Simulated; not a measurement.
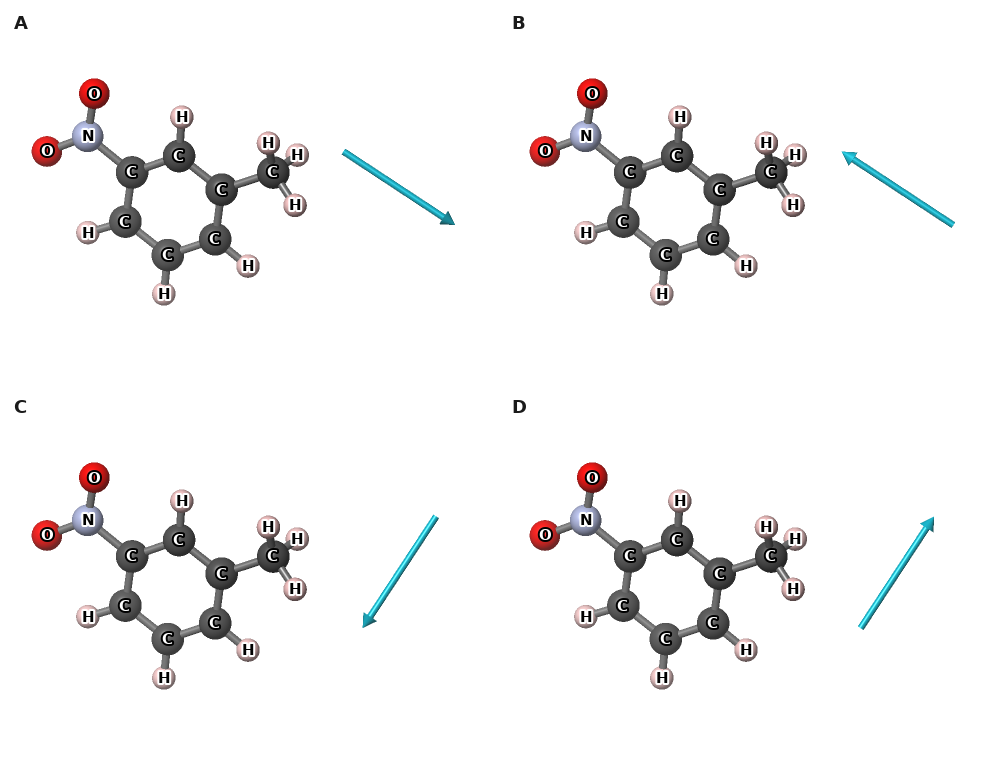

The same molecule four times, each with an arrow. The geometry was computed by an optimisation with PBE0-D4/def2-TZVP. No frequency run is at hand to confirm it as a minimum. Method: RKS PBE-D4/def2-TZVPP.

### Which arrow points along the dipole moment, from the negative to the positive end?

A. The dipole moment is 4.67 D.

Time and hardware: the PBE-D4/def2-TZVPP single point behind this took 4 s of wall time on one NVIDIA H100 GPU, with 2 threads of AMD EPYC 7R13. Shared host and GPU; development build.
